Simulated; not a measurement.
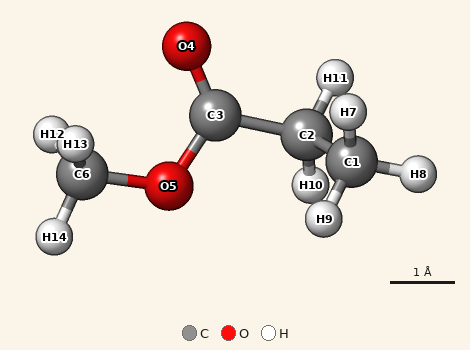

The starting structure (ball-and-stick view, seen at a tilt; atoms are numbered from 1 in the order of the input). Bond lengths as drawn: C–C 1.50 to 1.53 Å, C–H 1.09 Å and C–O 1.20 to 1.42 Å.

Geometry relaxation, with input and output: C4H8O2

C4H8O2, SMILES CCC(=O)OC, computed with HF/STO-3G, RHF.

The geometry comes from this level: PBE0-D4/def2-TZVP. Figures and captions count atoms from 1; the log counts them from 0 in places.

Input file
```yaml
crystal:
  periodic: [false, false, false]
  atoms:
    - {symbol: C, position_ang: [-1.214090, -1.633170, -0.058440]}
    - {symbol: C, position_ang: [-0.279250, -0.963940, 0.944990]}
    - {symbol: C, position_ang: [0.026370, 0.447990, 0.533810]}
    - {symbol: O, position_ang: [-0.528030, 1.430010, 0.949350]}
    - {symbol: O, position_ang: [0.986550, 0.486970, -0.402400]}
    - {symbol: C, position_ang: [1.298800, 1.783760, -0.898420]}
    - {symbol: H, position_ang: [-2.152270, -1.081120, -0.143780]}
    - {symbol: H, position_ang: [-1.448550, -2.650380, 0.259820]}
    - {symbol: H, position_ang: [-0.754700, -1.684520, -1.047180]}
    - {symbol: H, position_ang: [0.654630, -1.525430, 1.018820]}
    - {symbol: H, position_ang: [-0.742880, -0.921330, 1.930860]}
    - {symbol: H, position_ang: [1.655140, 2.427890, -0.093300]}
    - {symbol: H, position_ang: [0.419600, 2.244500, -1.351260]}
    - {symbol: H, position_ang: [2.078680, 1.638770, -1.642860]}
basis:
  gaussian:
    orbitals: STO-3G
hamiltonian:
  xc: hf
output: {orbitals: {seedname: orbitals}}
relax:
  f_tol: 0.002
magnetization:
  spin_polarized: false
  initial_magnetization: 0
```

Command:
```bash
dft run in.yaml --threads 1 --pin off --max-ram 3480MiB --events-out events.jsonl --progress --plain --runs-dir runs
```

The program's output
```
The last accepted step is kept in runs//last_step.txt (removed where the run ends without a failure and the disk answers)
Functional definition: HF
  name "HF"
  exchange = exact_x
  correlation = 0
590 factors; integrals over basis functions are off by at most 1.2e-5 eV
mean field evaluation 1: about -8211.8397 eV, gradient 3.8e1 eV
mean field evaluation 2: about -8212.1031 eV, gradient 3.8e1 eV
mean field evaluation 4: about -8216.8324 eV, gradient 3.3e0 eV
mean field evaluation 8: about -8216.9011 eV, gradient 2.6e-2 eV
mean field -8216.89718610 eV, -301.9654019762 hartree, gradient 7.8e-5 eV, S^2 0.000000; 0 other end points of the search recorded, 0 dependent functions left out
the calculation of the forces begins
reference -8216.89718610 eV, -301.9654019762 hartree; 24, 24 occupied and 14, 14 virtual orbitals, 590 factors
relax step   1: F+E_penalty+E_count = -8216.89718610 eV  Δ(F+E_penalty+E_count) = +0.000e0 eV  max|allowed force component| = 2.059e0 eV/Å  Δτ_max = 0.0000 Å  (27 SCF iters, accepted)
these checks for a lower state are left out or cut short: starts, cluster_reference, orbital_swaps, neighbouring_geometries, increment
590 factors; integrals over basis functions are off by at most 1.2e-5 eV
mean field evaluation 16: about -8217.0416 eV, gradient 4.4e-4 eV
mean field -8217.04163247 eV, -301.9707102826 hartree, gradient 1.9e-5 eV, S^2 0.000000; 0 other end points of the search recorded, 0 dependent functions left out
[... from here on the field's lines of each further geometry are left out, up to the last ...]
relax step   2: F+E_penalty+E_count = -8217.04163247 eV  Δ(F+E_penalty+E_count) = -1.444e-1 eV  max|allowed force component| = 6.607e-1 eV/Å  Δτ_max = 0.0620 Å  (29 SCF iters, accepted)
relax step   3: F+E_penalty+E_count = -8217.05333922 eV  Δ(F+E_penalty+E_count) = -1.171e-2 eV  max|allowed force component| = 1.910e-1 eV/Å  Δτ_max = 0.0212 Å  (29 SCF iters, accepted)
relax step   4: F+E_penalty+E_count = -8217.05391076 eV  Δ(F+E_penalty+E_count) = -5.715e-4 eV  max|allowed force component| = 8.998e-2 eV/Å  Δτ_max = 0.0110 Å  (29 SCF iters, accepted)
relax step   5: F+E_penalty+E_count = -8217.05451417 eV  Δ(F+E_penalty+E_count) = -6.034e-4 eV  max|allowed force component| = 4.590e-2 eV/Å  Δτ_max = 0.0089 Å  (30 SCF iters, accepted)
relax step   6: F+E_penalty+E_count = -8217.05518402 eV  Δ(F+E_penalty+E_count) = -6.699e-4 eV  max|allowed force component| = 4.680e-2 eV/Å  Δτ_max = 0.0193 Å  (29 SCF iters, accepted)
relax step   7: F+E_penalty+E_count = -8217.05517927 eV  Δ(F+E_penalty+E_count) = +4.757e-6 eV  max|allowed force component| = 4.185e-1 eV/Å  Δτ_max = 0.1279 Å  (35 SCF iters, rejected (line search))
relax step   8: F+E_penalty+E_count = -8217.05606474 eV  Δ(F+E_penalty+E_count) = -8.807e-4 eV  max|allowed force component| = 9.298e-2 eV/Å  Δτ_max = 0.0639 Å  (29 SCF iters, accepted)
relax step   9: F+E_penalty+E_count = -8217.05666742 eV  Δ(F+E_penalty+E_count) = -6.027e-4 eV  max|allowed force component| = 2.695e-1 eV/Å  Δτ_max = 0.0887 Å  (36 SCF iters, accepted)
relax step  10: F+E_penalty+E_count = -8217.05745708 eV  Δ(F+E_penalty+E_count) = -7.897e-4 eV  max|allowed force component| = 5.962e-2 eV/Å  Δτ_max = 0.0309 Å  (29 SCF iters, accepted)
relax step  11: F+E_penalty+E_count = -8217.05780799 eV  Δ(F+E_penalty+E_count) = -3.509e-4 eV  max|allowed force component| = 1.575e-2 eV/Å  Δτ_max = 0.0222 Å  (29 SCF iters, accepted)
relax step  12: F+E_penalty+E_count = -8217.05790821 eV  Δ(F+E_penalty+E_count) = -1.002e-4 eV  max|allowed force component| = 8.026e-2 eV/Å  Δτ_max = 0.0407 Å  (28 SCF iters, accepted)
relax step  13: F+E_penalty+E_count = -8217.05761917 eV  Δ(F+E_penalty+E_count) = +2.890e-4 eV  max|allowed force component| = 8.506e-2 eV/Å  Δτ_max = 0.0344 Å  (28 SCF iters, rejected (line search))
relax step  14: F+E_penalty+E_count = -8217.05807030 eV  Δ(F+E_penalty+E_count) = -1.621e-4 eV  max|allowed force component| = 1.503e-2 eV/Å  Δτ_max = 0.0059 Å  (29 SCF iters, accepted)
relax step  15: F+E_penalty+E_count = -8217.05807938 eV  Δ(F+E_penalty+E_count) = -9.078e-6 eV  max|allowed force component| = 1.354e-2 eV/Å  Δτ_max = 0.0044 Å  (30 SCF iters, accepted)
relax step  16: F+E_penalty+E_count = -8217.05809798 eV  Δ(F+E_penalty+E_count) = -1.861e-5 eV  max|allowed force component| = 5.995e-3 eV/Å  Δτ_max = 0.0091 Å  (29 SCF iters, accepted)
relax step  17: F+E_penalty+E_count = -8217.05810184 eV  Δ(F+E_penalty+E_count) = -3.857e-6 eV  max|allowed force component| = 2.259e-3 eV/Å  Δτ_max = 0.0042 Å  (30 SCF iters, accepted)
the calculation of the forces begins
reference -8217.05810264 eV, -301.9713155499 hartree; 24, 24 occupied and 14, 14 virtual orbitals, 590 factors
relax step  18: F+E_penalty+E_count = -8217.05810264 eV  Δ(F+E_penalty+E_count) = -7.965e-7 eV  max|allowed force component| = 7.445e-4 eV/Å  Δτ_max = 0.0012 Å  (30 SCF iters, accepted)
```

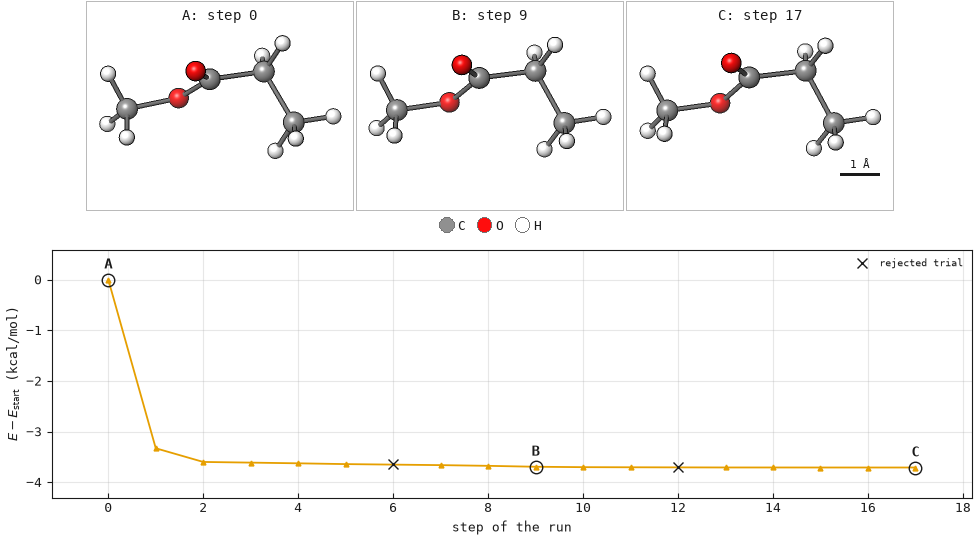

Frames of the relaxation (ball-and-stick view, seen at a tilt) above the curves, on which the letters mark them (the first geometry is step 0 here and step 1 in the log).

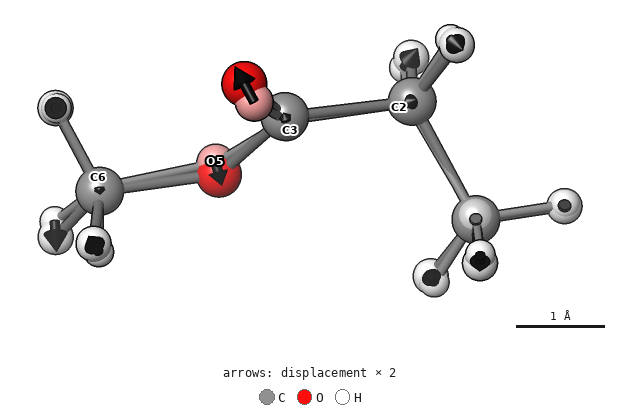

Start (faint) and end (solid) with the displacements as black arrows, magnified 2 times (ball-and-stick view, seen at a tilt). The two geometries are laid on each other by the best rigid fit. The energy falls by 3.71 kcal/mol in 17 geometry steps. The largest force component goes from 2.1 to 0.00074 eV/Å. The line search rejected the trial steps at points 6, 12 (counted from 0) and went back. The largest move after the best rigid fit is that of O4, 0.24 Å. Largest moves by element: O 0.24 Å, H 0.19 Å, C 0.08 Å. Among the contacts that change: C3–O5 1.342 → 1.396 Å, C2–C3 1.502 → 1.544 Å, C1–C2 1.526 → 1.543 Å, C3–O4 1.202 → 1.215 Å. Among the angles that change: C3–O5–C6 115.3° → 112.3°. (Atoms are counted from 1 in the order of the input.)

```
590 factors; integrals over basis functions are off by at most 1.3e-5 eV
mean field -8217.05810264 eV, -301.9713155499 hartree, gradient 2.3e-5 eV, S^2 0.000000; 1 other end points of the search recorded, 0 dependent functions left out
the calculation of the forces begins
reference -8217.05810264 eV, -301.9713155499 hartree; 24, 24 occupied and 14, 14 virtual orbitals, 590 factors
Total energy: -8217.05810264 eV, -301.9713155499 hartree
Atom 0 at    -1.178035    -1.670999    -0.090689 Å, force     0.000076    -0.000072    -0.000021 eV/Å
Atom 1 at    -0.344105    -0.959732     0.994817 Å, force     0.000022    -0.000057    -0.000084 eV/Å
Atom 2 at     0.033512     0.477999     0.578982 Å, force     0.000618     0.000006    -0.000335 eV/Å
Atom 3 at    -0.355813     1.505563     1.098407 Å, force    -0.000052     0.000202     0.000246 eV/Å
Atom 4 at     0.906412     0.460723    -0.509908 Å, force    -0.000745     0.000174     0.000257 eV/Å
Atom 5 at     1.273472     1.783274    -0.933981 Å, force     0.000411    -0.000084    -0.000072 eV/Å
Atom 6 at    -2.112456    -1.145455    -0.264674 Å, force     0.000010     0.000012     0.000031 eV/Å
Atom 7 at    -1.408472    -2.685041     0.222152 Å, force    -0.000061    -0.000013    -0.000055 eV/Å
Atom 8 at    -0.626629    -1.714251    -1.025075 Å, force    -0.000014     0.000030     0.000061 eV/Å
Atom 9 at     0.573912    -1.515858     1.176574 Å, force    -0.000023     0.000031     0.000056 eV/Å
Atom 10 at    -0.901418    -0.904974     1.927236 Å, force    -0.000010    -0.000061    -0.000075 eV/Å
Atom 11 at     1.786575     2.336123    -0.142130 Å, force    -0.000215    -0.000016    -0.000016 eV/Å
Atom 12 at     0.403054     2.365329    -1.249475 Å, force    -0.000021    -0.000221    -0.000106 eV/Å
Atom 13 at     1.949991     1.667299    -1.782225 Å, force     0.000003     0.000068     0.000113 eV/Å
Dipole moment:     0.063196    -0.153405    -0.112131 e Å
```

Trajectory as extended XYZ (Å, eV, eV/Å), 8 of the 18 frames kept, from step=1 to step=18
```
14
Properties=species:S:1:pos:R:3:forces:R:3 step=1 energy=-8216.89719
C    -1.2141   -1.6332   -0.0584   -0.6627  -0.5654  -0.5723
C    -0.2792   -0.9639    0.9450    0.2216  -1.2214   0.9616
C     0.0264    0.4480    0.5338   -0.7865   0.1988   0.7407
O    -0.5280    1.4300    0.9494   -0.8991   1.6940   0.7337
O     0.9866    0.4870   -0.4024    2.0587  -0.8612  -1.8848
C     1.2988    1.7838   -0.8984   -0.2379   0.0810   0.2431
H    -2.1523   -1.0811   -0.1438    0.2284  -0.1164   0.0221
H    -1.4486   -2.6504    0.2598    0.0593   0.2202  -0.0667
H    -0.7547   -1.6845   -1.0472   -0.0727   0.0465   0.2354
H     0.6546   -1.5254    1.0188   -0.2001   0.0807   0.0342
H    -0.7429   -0.9213    1.9309    0.0418  -0.1633  -0.1185
H     1.6551    2.4279   -0.0933    0.1309   0.2152  -0.0392
H     0.4196    2.2445   -1.3513    0.0150   0.1925  -0.1588
H     2.0787    1.6388   -1.6429    0.1032   0.1988  -0.1306
14
Properties=species:S:1:pos:R:3:forces:R:3 step=3 energy=-8217.05334
C    -1.2380   -1.6732   -0.0549    0.0394   0.0127   0.0541
C    -0.3022   -0.9801    0.9595    0.0224   0.0417  -0.0447
C     0.0245    0.4679    0.5311   -0.1910  -0.0018   0.0843
O    -0.5059    1.4780    0.9528    0.0887  -0.0378  -0.0298
O     1.0128    0.4783   -0.4509    0.0531  -0.0190  -0.0526
C     1.3183    1.8057   -0.9055    0.0203   0.0587  -0.0204
H    -2.1787   -1.1372   -0.1385   -0.0106   0.0062   0.0012
H    -1.4485   -2.6872    0.2707   -0.0108  -0.0191  -0.0087
H    -0.7754   -1.7153   -1.0363    0.0139   0.0070  -0.0046
H     0.6305   -1.5339    1.0409    0.0061  -0.0128   0.0045
H    -0.7703   -0.9457    1.9406   -0.0186  -0.0037  -0.0026
H     1.6922    2.4381   -0.0948   -0.0109  -0.0169  -0.0108
H     0.4460    2.2960   -1.3480    0.0125  -0.0161   0.0143
H     2.0948    1.7086   -1.6667   -0.0146   0.0010   0.0157
14
Properties=species:S:1:pos:R:3:forces:R:3 step=6 energy=-8217.05518
C    -1.2286   -1.6744   -0.0585    0.0007  -0.0016  -0.0156
C    -0.3099   -0.9750    0.9650   -0.0043  -0.0003   0.0123
C     0.0210    0.4700    0.5356    0.0284  -0.0147  -0.0468
O    -0.4790    1.4870    0.9741   -0.0019   0.0188   0.0240
O     0.9909    0.4726   -0.4690   -0.0212   0.0086   0.0159
C     1.3126    1.8017   -0.9103   -0.0081  -0.0170   0.0030
H    -2.1729   -1.1457   -0.1510   -0.0006  -0.0034  -0.0015
H    -1.4350   -2.6918    0.2604    0.0021   0.0037   0.0003
H    -0.7542   -1.7086   -1.0348   -0.0008  -0.0016   0.0001
H     0.6225   -1.5273    1.0618    0.0035   0.0004   0.0095
H    -0.7926   -0.9375    1.9389   -0.0027  -0.0007   0.0030
H     1.7062    2.4160   -0.0959    0.0041   0.0027   0.0023
H     0.4424    2.3108   -1.3337   -0.0042   0.0043  -0.0026
H     2.0768    1.7023   -1.6826    0.0050   0.0008  -0.0040
14
Properties=species:S:1:pos:R:3:forces:R:3 step=8 energy=-8217.05607
C    -1.2171   -1.6706   -0.0675    0.0020  -0.0067  -0.0001
C    -0.3179   -0.9736    0.9748    0.0135  -0.0018  -0.0111
C     0.0317    0.4680    0.5491   -0.0398   0.0603   0.0472
O    -0.4317    1.4902    1.0169    0.0100  -0.0326  -0.0034
O     0.9703    0.4649   -0.4832    0.0437   0.0930  -0.0596
C     1.2995    1.7957   -0.9197   -0.0115  -0.0111   0.0131
H    -2.1592   -1.1414   -0.1771    0.0018  -0.0030  -0.0042
H    -1.4298   -2.6883    0.2459   -0.0021  -0.0003  -0.0019
H    -0.7237   -1.7032   -1.0343   -0.0003  -0.0010  -0.0010
H     0.6087   -1.5314    1.0952    0.0006  -0.0004   0.0010
H    -0.8213   -0.9296    1.9380   -0.0034   0.0029  -0.0002
H     1.7021    2.4049   -0.1049   -0.0015  -0.0375  -0.0090
H     0.4305    2.3149   -1.3345   -0.0015  -0.0273   0.0112
H     2.0579    1.6994   -1.6988   -0.0115  -0.0344   0.0182
14
Properties=species:S:1:pos:R:3:forces:R:3 step=11 energy=-8217.05781
C    -1.1935   -1.6708   -0.0817    0.0024   0.0021   0.0042
C    -0.3330   -0.9647    0.9867   -0.0045  -0.0058  -0.0003
C     0.0308    0.4755    0.5676   -0.0057   0.0105   0.0158
O    -0.3876    1.5010    1.0683    0.0023  -0.0059  -0.0023
O     0.9285    0.4631   -0.5006    0.0075   0.0033  -0.0101
C     1.2836    1.7878   -0.9285    0.0021  -0.0001   0.0022
H    -2.1320   -1.1444   -0.2288   -0.0016  -0.0024  -0.0014
H    -1.4157   -2.6868    0.2310    0.0009   0.0030  -0.0010
H    -0.6661   -1.7086   -1.0301    0.0021  -0.0008   0.0011
H     0.5901   -1.5200    1.1424   -0.0005  -0.0003  -0.0004
H    -0.8678   -0.9160    1.9327   -0.0016   0.0006  -0.0037
H     1.7526    2.3627   -0.1250   -0.0019  -0.0037  -0.0022
H     0.4139    2.3460   -1.2866    0.0031  -0.0023   0.0010
H     1.9961    1.6753   -1.7473   -0.0044   0.0018  -0.0028
14
Properties=species:S:1:pos:R:3:forces:R:3 step=13 energy=-8217.05762 accepted=F
C    -1.1744   -1.6713   -0.0932    0.0035  -0.0012  -0.0135
C    -0.3472   -0.9583    0.9968   -0.0278   0.0047  -0.0171
C     0.0317    0.4794    0.5804    0.0394   0.0488   0.0851
O    -0.3475    1.5074    1.1083    0.0146  -0.0739  -0.0683
O     0.9025    0.4604   -0.5106   -0.0350   0.0079   0.0090
C     1.2716    1.7821   -0.9352    0.0128   0.0564  -0.0207
H    -2.1084   -1.1465   -0.2752    0.0278  -0.0063   0.0079
H    -1.4069   -2.6846    0.2204   -0.0010  -0.0037  -0.0029
H    -0.6159   -1.7168   -1.0240   -0.0182   0.0029   0.0241
H     0.5706   -1.5140    1.1844   -0.0196   0.0154  -0.0033
H    -0.9103   -0.9025    1.9262    0.0154  -0.0007  -0.0178
H     1.7977    2.3305   -0.1463   -0.0349  -0.0355  -0.0610
H     0.3988    2.3699   -1.2388    0.0617  -0.0309   0.0181
H     1.9377    1.6642   -1.7934   -0.0386   0.0160   0.0606
14
Properties=species:S:1:pos:R:3:forces:R:3 step=16 energy=-8217.05810
C    -1.1795   -1.6713   -0.0898   -0.0009  -0.0002  -0.0009
C    -0.3432   -0.9601    0.9939    0.0007   0.0002  -0.0008
C     0.0330    0.4779    0.5775   -0.0013   0.0059   0.0035
O    -0.3593    1.5053    1.0950    0.0020  -0.0055  -0.0023
O     0.9084    0.4611   -0.5094    0.0004  -0.0031  -0.0002
C     1.2747    1.7838   -0.9333   -0.0008   0.0060   0.0002
H    -2.1145   -1.1460   -0.2614    0.0019  -0.0004   0.0002
H    -1.4091   -2.6855    0.2235    0.0002   0.0003  -0.0003
H    -0.6304   -1.7144   -1.0255   -0.0006   0.0005   0.0014
H     0.5754   -1.5160    1.1734   -0.0013   0.0007   0.0001
H    -0.8984   -0.9057    1.9276    0.0004  -0.0002  -0.0008
H     1.7847    2.3381   -0.1402   -0.0024  -0.0022  -0.0044
H     0.4042    2.3643   -1.2517    0.0041  -0.0013   0.0009
H     1.9539    1.6685   -1.7797   -0.0025  -0.0008   0.0035
14
Properties=species:S:1:pos:R:3:forces:R:3 step=18 energy=-8217.05810
C    -1.1780   -1.6710   -0.0907    0.0001  -0.0001   0.0000
C    -0.3441   -0.9597    0.9948    0.0000  -0.0001  -0.0001
C     0.0335    0.4780    0.5790    0.0006   0.0000  -0.0003
O    -0.3558    1.5056    1.0984   -0.0001   0.0002   0.0002
O     0.9064    0.4607   -0.5099   -0.0007   0.0002   0.0003
C     1.2735    1.7833   -0.9340    0.0004  -0.0001  -0.0001
H    -2.1125   -1.1455   -0.2647    0.0000   0.0000   0.0000
H    -1.4085   -2.6850    0.2222   -0.0001   0.0000  -0.0001
H    -0.6266   -1.7143   -1.0251    0.0000   0.0000   0.0001
H     0.5739   -1.5159    1.1766    0.0000   0.0000   0.0001
H    -0.9014   -0.9050    1.9272    0.0000  -0.0001  -0.0001
H     1.7866    2.3361   -0.1421   -0.0002   0.0000   0.0000
H     0.4031    2.3653   -1.2495    0.0000  -0.0002  -0.0001
H     1.9500    1.6673   -1.7822    0.0000   0.0001   0.0001
```

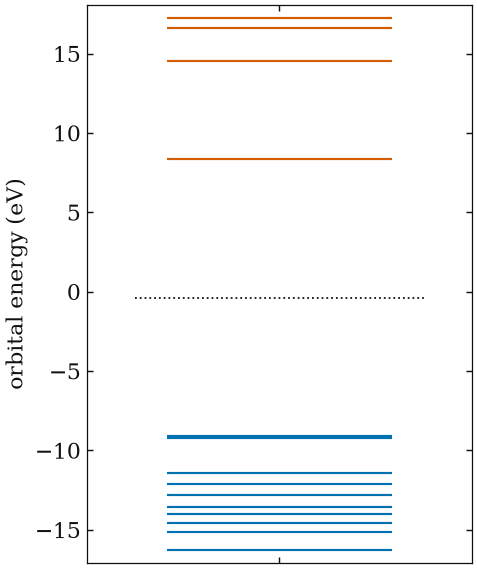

Orbital energies near the frontier; the dotted line parts filled from empty levels, and levels within 0.02 eV of each other stand side by side. Highest filled −9.10 eV, lowest empty 8.36 eV, 17.46 eV apart.

Results in brief

| quantity | value |
| --- | --- |
| outcome | converged |
| total energy | −301.971316 hartree |
| basis functions | 38 |
| largest force | 0.001 eV/Å |
| SCF solution under orbital rotations | stable |
| HOMO | −9.10 eV |
| LUMO | 8.36 eV |
| dipole moment | 0.96 D |
| hardware | 1 thread of Arm Neoverse V2, 24 GiB of memory available, shared host |
| wall time | 17 s |
| peak memory | 0.092 GiB |
